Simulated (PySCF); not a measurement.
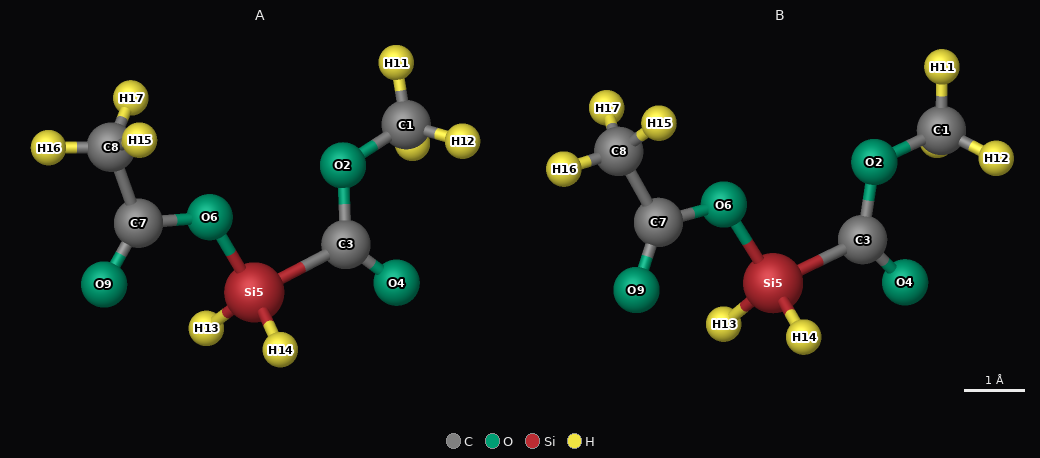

Two geometries of C4H8O4Si, drawn at one scale. One is the start of a relaxation, the other its converged end. Style: ball-and-stick. Shown at a tilt.

Level of theory: PySCF 2.14.0, density-fitted response routines, PBE0-D3(BJ)/def2-SVP geometry optimisation, gas phase. 

> Which geometry has the lower energy?

Structure B is the relaxed one. The start comes from GFN2-xTB. Its atoms were then displaced at random by about 0.01 Å. Over 13 geometry steps the energy falls by 0.257 eV. The largest move after the best rigid fit is that of an H atom, 0.77 Å. By element the largest moves are H 0.77 Å, O 0.34 Å, C 0.28 Å, Si 0.16 Å. Near-neighbour distances that change, for instance: O–Si 1.648 → 1.713 Å, C–O 1.164 → 1.207 Å, H–Si 1.451 → 1.483 Å, C–H 1.065 → 1.096 Å. Bond angles that change, for instance: Si–O–C 123.2° → 115.8°, O–C–Si 113.0° → 116.5°, O–C–H 109.1° → 106.2°.

The PBE0-D3(BJ)/def2-SVP geometry optimisation behind this (17 atoms in its input) took 2.6 min of wall time on one thread of Arm Neoverse V2, with a peak memory of 0.88 GiB. The host was shared with other jobs, which can slow a run.
